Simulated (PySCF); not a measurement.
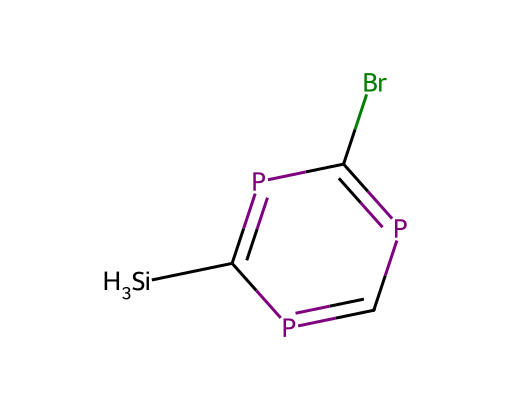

The computed structure is the end point of a GFN2-xTB optimisation. No frequency run is at hand to confirm it as a minimum. Method: ωB97X-D/def2-SVPD, gas phase (PySCF 2.14.0). Excitations: vertical, linear response.

Give the HOMO–LUMO gap at this level.

Answer. 7.60 eV.

What is the dipole moment?

Answer. 1.46 D.

Give the brightest of the 8 lowest singlets at this level.

Answer. 4.80 eV.

Give the mean static polarisability at this level.

Answer. 161.9 bohr³.

The geometry is semi-empirical. Around Br, P, Si such bond lengths and angles can be off by a tenth of an ångström or more and by several degrees, and values that hang on the shape move with them.

Cost: the TDDFT wB97X-D/def2-SVPD run behind this (12 atoms in its input) took 1.9 min of wall time on one thread (processor not recorded).
